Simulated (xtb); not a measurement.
Si₂NH₅Cl₂: frequency calculation (part 1 of 2)

- system: Si₂NH₅Cl₂, SMILES [SiH3]N[SiH](Cl)Cl
- method: GFN2-xTB (xtb 6.7.1 later snapshot)

The geometry was optimised with GFN2-xTB.

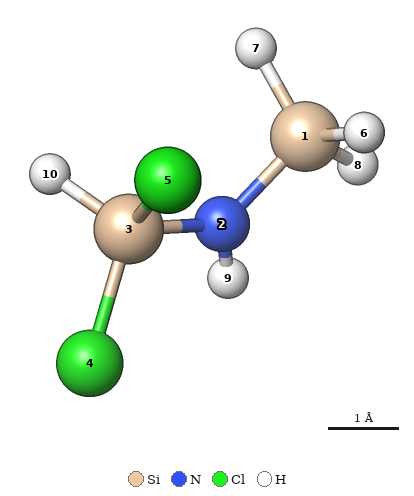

**Figure 1.** The structure (ball-and-stick view, seen at a tilt; atoms are numbered from 1 in the order of the input). Bond lengths as drawn: Cl–Si 2.01 Å, H–N 1.01 Å, H–Si 1.46 Å and N–Si 1.72 to 1.75 Å.

Input file (struc.xyz):
```
10
start
Si    -0.41761400     1.56469900    -0.01768800
N      0.44735900     0.09926500    -0.41155200
Si     0.15128900    -1.51419200     0.09938300
Cl     1.84321900    -2.55830300    -0.22159500
Cl    -0.32745900    -1.50255500     2.04762000
H     -0.21043600     1.88567500     1.39343900
H     -1.83595600     1.33311200    -0.29037400
H      0.16384700     2.57401800    -0.89953900
H      1.20555600     0.21238200    -1.06408200
H     -0.93650600    -2.14520100    -0.63270900
```

Command:
```bash
xtb struc.xyz --hess --raman -c 0 --ptb -P 1 | tee out.txt
```

What the program printed:
```
* xtb version 6.7.1
   ID    Z sym.   atoms
    1   14 Si     1, 3
    2    7 N      2
    3   17 Cl     4, 5
    4    1 H      6-10

           -------------------------------------------------
          |                Calculation Setup                |
           -------------------------------------------------

          program call               : xtb struc.xyz --hess --raman -c 0 --ptb -P 1
          coordinate file            : struc.xyz
          omp threads                :                     1

           -------------------------------------------------
          |                 G F N 2 - x T B                 |
           -------------------------------------------------

      * Hamiltonian:
        H0-scaling (s, p, d)           1.850000    2.230000    2.230000
        zeta-weighting                 0.500000
      * Dispersion:
        s8                             2.700000
        a1                             0.520000
        a2                             5.000000
        s9                             5.000000
      * Repulsion:
        kExp                           1.500000    1.000000
        rExp                           1.000000
      * Coulomb:
        alpha                          2.000000
        third order                    shell-resolved
        anisotropic                    true
        a3                             3.000000
        a5                             4.000000
        cn-shift                       1.200000
        cn-exp                         4.000000
        max-rad                        5.000000

          ...................................................
          :                      SETUP                      :
          :.................................................:
          :  # basis functions                  49          :
          :  # atomic orbitals                  45          :
          :  # shells                           19          :
          :  # electrons                        32          :
          :  max. iterations                   250          :
          :  Hamiltonian                  GFN2-xTB          :
          :  restarted?                      false          :
          :  GBSA solvation                  false          :
          :  PC potential                    false          :
          :  electronic temp.          300.0000000     K    :
          :  accuracy                    1.0000000          :
          :  -> integral cutoff          0.2500000E+02      :
          :  -> integral neglect         0.1000000E-07      :
          :  -> SCF convergence          0.1000000E-05 Eh   :
          :  -> wf. convergence          0.1000000E-03 e    :
          :  Broyden damping             0.4000000          :
          :  net charge                          0          :
          :  unpaired electrons                  0          :
          ...................................................

 iter      E             dE          RMSdq      gap      omega  full diag
   1    -18.1471038 -0.181471E+02  0.734E+00    5.52       0.0  T
   2    -18.2599983 -0.112895E+00  0.407E+00    5.24       1.0  T
   3    -18.2622515 -0.225313E-02  0.274E+00    5.42       1.0  T
   4    -18.2666327 -0.438127E-02  0.169E+00    5.32       1.0  T
   5    -18.2741866 -0.755381E-02  0.575E-01    5.37       1.0  T
   6    -18.2742693 -0.827259E-04  0.246E-01    5.43       1.0  T
   7    -18.2743156 -0.463226E-04  0.979E-02    5.40       1.0  T
   8    -18.2743321 -0.165004E-04  0.493E-02    5.41       1.0  T
   9    -18.2743359 -0.384113E-05  0.323E-02    5.40       1.0  T
  10    -18.2743383 -0.235733E-05  0.186E-02    5.41       1.7  T
  11    -18.2743399 -0.162942E-05  0.957E-03    5.40       3.3  T
  12    -18.2743402 -0.253525E-06  0.421E-03    5.41       7.5  T
  13    -18.2743402 -0.190592E-07  0.158E-03    5.41      20.0  T
  14    -18.2743402 -0.790330E-08  0.117E-03    5.41      27.0  T
  15    -18.2743402 -0.257033E-08  0.934E-04    5.41      33.9  T
  16    -18.2743402 -0.364788E-08  0.286E-04    5.41     110.7  T

   *** convergence criteria satisfied after 16 iterations ***

         #    Occupation            Energy/Eh            Energy/eV
      -------------------------------------------------------------
         1        2.0000           -1.0666489             -29.0250
       ...           ...                  ...                  ...
        10        2.0000           -0.4476512             -12.1812
        11        2.0000           -0.4410759             -12.0023
        12        2.0000           -0.4401456             -11.9770
        13        2.0000           -0.4380239             -11.9192
        14        2.0000           -0.4346992             -11.8288
        15        2.0000           -0.4327055             -11.7745
        16        2.0000           -0.4043149             -11.0020 (HOMO)
        17                         -0.2056805              -5.5969 (LUMO)
        18                         -0.1920231              -5.2252
        19                         -0.1845763              -5.0226
        20                         -0.1784603              -4.8562
        21                         -0.1626157              -4.4250
       ...                                ...                  ...
        45                          0.8173955              22.2425
      -------------------------------------------------------------
                  HL-Gap            0.1986344 Eh            5.4051 eV
             Fermi-level           -0.3049977 Eh           -8.2994 eV

 SCC (total)                   0 d,  0 h,  0 min,  0.016 sec
 SCC setup                      ...        0 min,  0.000 sec (  0.739%)
 Dispersion                     ...        0 min,  0.000 sec (  0.268%)
 classical contributions        ...        0 min,  0.000 sec (  0.065%)
 integral evaluation            ...        0 min,  0.002 sec ( 11.949%)
 iterations                     ...        0 min,  0.010 sec ( 62.957%)
 molecular gradient             ...        0 min,  0.004 sec ( 23.284%)
 printout                       ...        0 min,  0.000 sec (  0.631%)

         :::::::::::::::::::::::::::::::::::::::::::::::::::::
         ::                     SUMMARY                     ::
         :::::::::::::::::::::::::::::::::::::::::::::::::::::
         :: total energy             -18.172681138490 Eh    ::
         :: gradient norm              0.000093199248 Eh/a0 ::
         :: HOMO-LUMO gap              5.405118171410 eV    ::
         ::.................................................::
         :: SCC energy               -18.274327624228 Eh    ::
         :: -> isotropic ES            0.049269754461 Eh    ::
         :: -> anisotropic ES          0.001895802409 Eh    ::
         :: -> anisotropic XC         -0.000128378621 Eh    ::
         :: -> dispersion             -0.009026904852 Eh    ::
         :: repulsion energy           0.101646485738 Eh    ::
         :: add. restraining           0.000000000000 Eh    ::
         :: total charge               0.000000000000 e     ::
         :::::::::::::::::::::::::::::::::::::::::::::::::::::

           -------------------------------------------------
          |                Numerical Hessian                |
           -------------------------------------------------
step length          :   0.00500
SCC accuracy         :   0.30000
Hessian scale factor :   1.00000
frozen atoms in %    :   0.00000    0
RMS gradient         :   0.00009
estimated CPU  time      0.01 min
Hessian matrix computed using GFN2-xTB.

           -------------------------------------------------
          |                      P T B                      |
           -------------------------------------------------

                              @@@ @

Calculating vibrational intensities using PTB ...
estimated CPU  time      0.05 min
... done.

writing file <hessian>, containing the non-mass-weighted Hessian matrix in atomic units (Eₕ/Bohr²).

 projected vibrational frequencies (cm⁻¹)
eigval :       -0.00    -0.00    -0.00     0.00     0.00     0.00
eigval :       21.14    56.21    98.11   135.17   203.67   245.95
eigval :      274.78   462.54   532.89   574.26   583.72   651.07
eigval :      663.14   729.81   750.12   786.13   808.37   989.10
eigval :     1199.65  2256.71  2272.21  2276.59  2298.26  3482.50
           -------------------------------------------------
          |                Property Printout                |
           -------------------------------------------------

    * Orbital Energies and Occupations

         #    Occupation            Energy/Eh            Energy/eV
      -------------------------------------------------------------
         1        2.0000           -1.0666488             -29.0250
       ...           ...                  ...                  ...
         4        2.0000           -0.7101193             -19.3233
         5        2.0000           -0.5735601             -15.6074
         6        2.0000           -0.5032195             -13.6933
         7        2.0000           -0.4788950             -13.0314
         8        2.0000           -0.4761553             -12.9568
         9        2.0000           -0.4629433             -12.5973
        10        2.0000           -0.4476503             -12.1812
        11        2.0000           -0.4410752             -12.0023
        12        2.0000           -0.4401453             -11.9770
        13        2.0000           -0.4380233             -11.9192
        14        2.0000           -0.4346990             -11.8288
        15        2.0000           -0.4327050             -11.7745
        16        2.0000           -0.4043150             -11.0020 (HOMO)
        17                         -0.2056799              -5.5968 (LUMO)
        18                         -0.1920224              -5.2252
        19                         -0.1845754              -5.0226
        20                         -0.1784599              -4.8561
        21                         -0.1626157              -4.4250
        22                         -0.1440251              -3.9191
        23                         -0.0662418              -1.8025
        24                         -0.0609778              -1.6593
        25                         -0.0424325              -1.1546
        26                         -0.0131896              -0.3589
        27                         -0.0027664              -0.0753
       ...                                ...                  ...
        45                          0.8173967              22.2425
      -------------------------------------------------------------
                  HL-Gap            0.1986350 Eh            5.4051 eV
             Fermi-level           -0.3049974 Eh           -8.2994 eV

     #   Z          covCN         q      C6AA      α(0)
     1  14          3.659     0.492    97.641    18.941
     2   7          2.501    -0.436    31.453     8.329
     3  14          3.433     0.552   102.775    19.815
     4  17          0.808    -0.239   106.603    15.795
     5  17          0.808    -0.222   106.058    15.754
     6   1          0.919    -0.081     4.957     3.482
     7   1          0.918    -0.093     5.319     3.607
     8   1          0.919    -0.094     5.344     3.616
     9   1          0.862     0.165     1.305     1.789
    10   1          0.920    -0.044     3.950     3.108

 Mol. C6AA /au·bohr⁶  :       3117.295500
 Mol. C8AA /au·bohr⁸  :     130188.390617
 Mol. α(0) /au        :         94.235625

Wiberg/Mayer (AO) data.
largest (>0.10) Wiberg bond orders for each atom
```

The xtb run behind this (10 atoms in its input) took 3.7 s of wall time on one thread of Arm Neoverse N1. The host was shared with other jobs.
